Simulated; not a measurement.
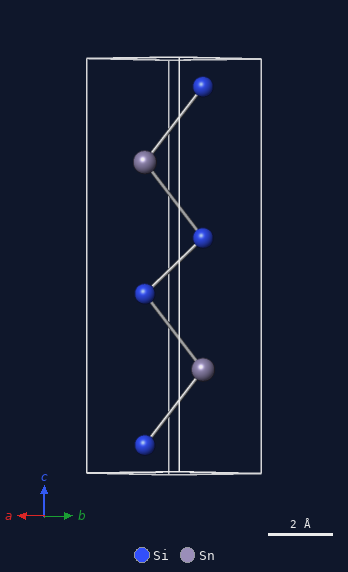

This is the input geometry for a relaxation of solid Si$_{2}$Sn (a generated structure, set up in P6_3/mmc) (coarse preliminary run). Style: ball-and-stick. Shown: the cell of the calculation, from a free direction.

All numbers below come from DFT PBE, scalar-relativistic, plane waves, PAW.

Input file:
```yaml
crystal:
  lattice:
    - [3.209772671, 0.0, 0.0]
    - [-1.6048863355, 2.7797446735, 0.0]
    - [0.0, 0.0, 13.1400037118]
  atoms:
    - { symbol: Si, position: [0.3333333333, 0.6666666667, 0.9325048088] }
    - { symbol: Si, position: [0.3333333333, 0.6666666667, 0.5674951912] }
    - { symbol: Si, position: [0.6666666667, 0.3333333333, 0.0674951912] }
    - { symbol: Si, position: [0.6666666667, 0.3333333333, 0.4325048088] }
    - { symbol: Sn, position: [0.3333333333, 0.6666666667, 0.25] }
    - { symbol: Sn, position: [0.6666666667, 0.3333333333, 0.75] }
basis:
  ecutwfc: 420
kpoints:
  mp_grid: { grid: [6, 6, 2] }
hamiltonian:
  xc: pbe
scf:
  occupations: { method: gaussian, width: 0.1 }
  lower_state_search: "off"
output:
  forces: true
  stress: true
  eigenvalues: true
relax:
  adjacent_minimum: "off"
  f_tol: 0.04
  max_steps: 70
  cell: { stress_tol: 0.4 }
```

Run as
```bash
dft run input.yaml --threads 1 --pin off --max-ram 2560MiB --backend cpu --events-out ev --progress --plain --runs-dir out
```

What does the optimiser find from here?

Answer. After 5 accepted moves (8 points after the start) the energy has fallen by 32.1 meV per atom. Largest force component: 0.23 eV/Å at the start, 0.018 eV/Å at the end. The pressure goes from 1.23 to 0.07 GPa. The line search rejected the trial step at point 4 of the run, counted from 0. At 2 points the geometry stayed and the basis and grid were re-selected for the new cell (energy shift of 0.4 meV per atom at most each time). The largest moves relative to the cell, 0.087 Å, are those of Si1, Si2, Si3 and Si4. Si1 goes along +c. Sn stays in place. The drawn cell changes as follows: a = b 3.210 → 3.120 Å (−2.8 %), c 13.140 → 14.229 Å (+8.3 %); the volume changes by +2.3 %. Near-neighbour distances that change, for instance: Si1–Sn6 3.031 → 3.232 Å, Sn5–Sn5 3.210 → 3.120 Å, Si1–Si3 2.565 → 2.509 Å. The space group stays P6_3/mmc (No. 194). The run took 28 s on 1 thread of Arm Neoverse V1 (shared host), peak memory 0.38 GiB.

Step by step:

| step | E − E(0), meV/atom | largest force component, eV/Å | pressure, GPa | volume, Å³/atom | note |
| --- | --- | --- | --- | --- | --- |
| 0 | 0.00 | 0.2348 | 1.23 | 19.540 |  |
| 1 | -7.08 | 0.0540 | -0.93 | 20.210 |  |
| 2 | -18.94 | 0.0134 | -1.48 | 20.446 |  |
| 3 | -27.77 | 0.0256 | -1.37 | 20.515 |  |
| 4 | -19.87 | 0.1455 | 0.31 | 20.209 | rejected |
| 5 | -31.61 | 0.0130 | -0.30 | 20.096 |  |
| 6 | -31.98 | 0.0131 | -0.29 | 20.096 | same geometry, new basis |
| 7 | -32.12 | 0.0179 | 0.07 | 19.992 |  |
| 8 | -32.09 | 0.0179 | 0.07 | 19.992 | same geometry, new basis |

The structure at the end:

```
CELL_PARAMETERS angstrom
3.11999 0.00000 0.00000
-1.56000 2.70199 0.00000
0.00000 0.00000 14.22855
ATOMIC_POSITIONS crystal
Si 0.33333 0.66667 0.93862
Si 0.33333 0.66667 0.56138
Si 0.66667 0.33333 0.06138
Si 0.66667 0.33333 0.43862
Sn 0.33333 0.66667 0.25000
Sn 0.66667 0.33333 0.75000
```

The end point in the same view:

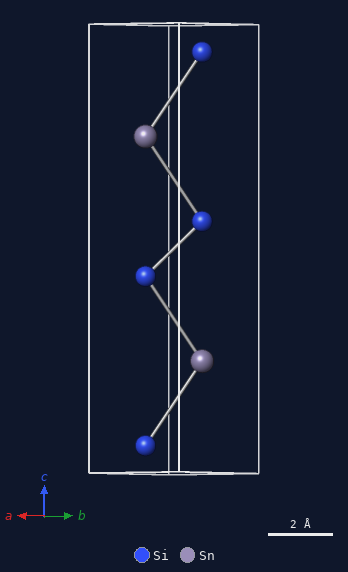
